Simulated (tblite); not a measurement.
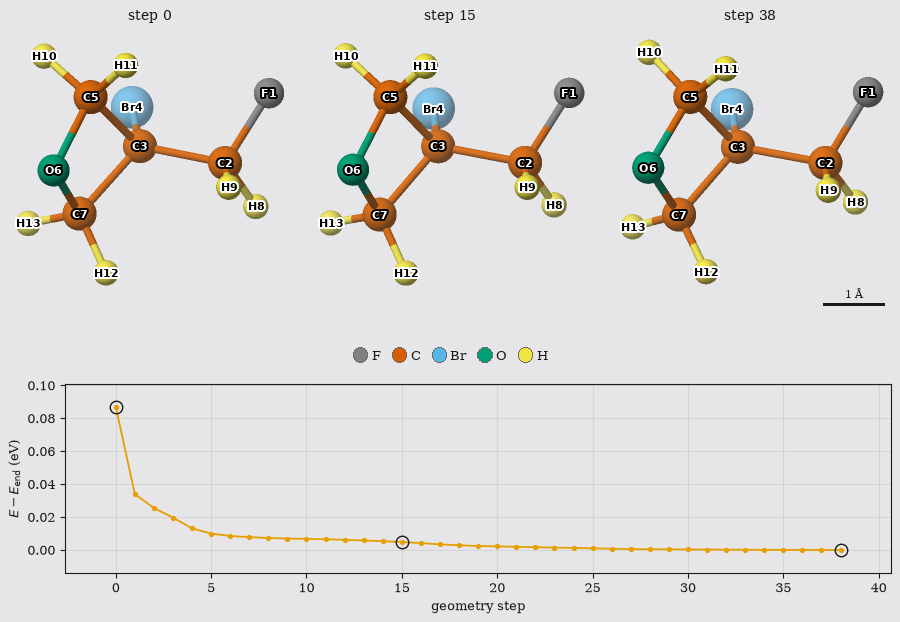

Frames of a relaxation of C$_{4}$H$_{6}$BrFO, marked on the history of the run. A ball-and-stick model, seen at a tilt.

These are results of GFN2-xTB geometry optimisation, gas phase in tblite 0.8.0, not measurements. 

> What happens along the run?

The atom that moves furthest after the best rigid fit is H8 (0.13 Å). Largest moves by element: H 0.13 Å, O 0.12 Å, F 0.06 Å, C 0.05 Å, Br 0.04 Å. Near-neighbour distances that change, for instance: C5–O6 1.450 → 1.429 Å, C2–C3 1.497 → 1.518 Å, C3–C5 1.546 → 1.532 Å, C2–H9 1.106 → 1.097 Å. Among the angles between lasting bonds that change: C3–C7–H13 118.1° → 114.4°, H8–C2–H9 106.9° → 110.2°, C2–C3–Br4 113.2° → 110.0°. After 38 geometry steps the energy has fallen by 0.087 eV. The run took 0.34 s on 1 thread of Arm Neoverse N1 (shared host). From step 0 to 15: H8 moves most (0.07 Å), energy −0.082 eV. From step 15 to 38: O6 moves most (0.10 Å), energy −0.005 eV.
